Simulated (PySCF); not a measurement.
```xyz
15
charge 0, multiplicity 1
C     2.6696    0.4550   -1.2041
C     1.7529    0.2722   -0.4633
C     0.6260    0.0553    0.3708
C    -0.1342   -1.3435    0.2723
C    -1.4045   -0.6039   -0.1949
C    -0.6846    0.7014   -0.1060
C    -1.2564    1.6865    0.7662
N    -1.8940    2.4454    1.4097
H     3.5721    0.6214   -1.8615
H     1.0466    0.2053    1.3980
H     0.2990   -2.0544   -0.4424
H    -0.2522   -1.7760    1.2436
H    -1.6277   -0.8075   -1.2233
H    -2.1985   -0.7141    0.4988
H    -0.4956    1.2975   -1.0050
```

Geometry: a frame of a GFN2-xTB molecular-dynamics simulation, not a minimum.

What structure does this define?

Formula C7H7N. Its SMILES string is `C#C[C@@H]1CC[C@H]1C#N`. Independent rings (smallest set): 1 of 4 members. Among its groups: nitrile, alkyne. Coordination, clear cases only: 2 C linear.

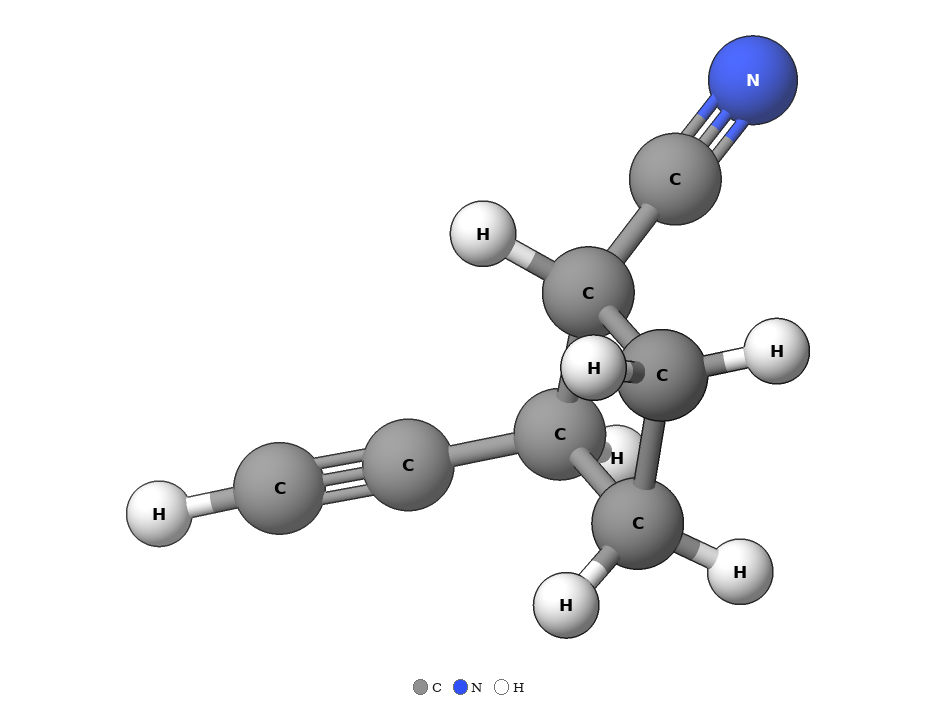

The PBE0/pcSseg-1 NMR shielding run behind this (15 atoms in its input) took 58 s of wall time on one thread (processor not recorded).
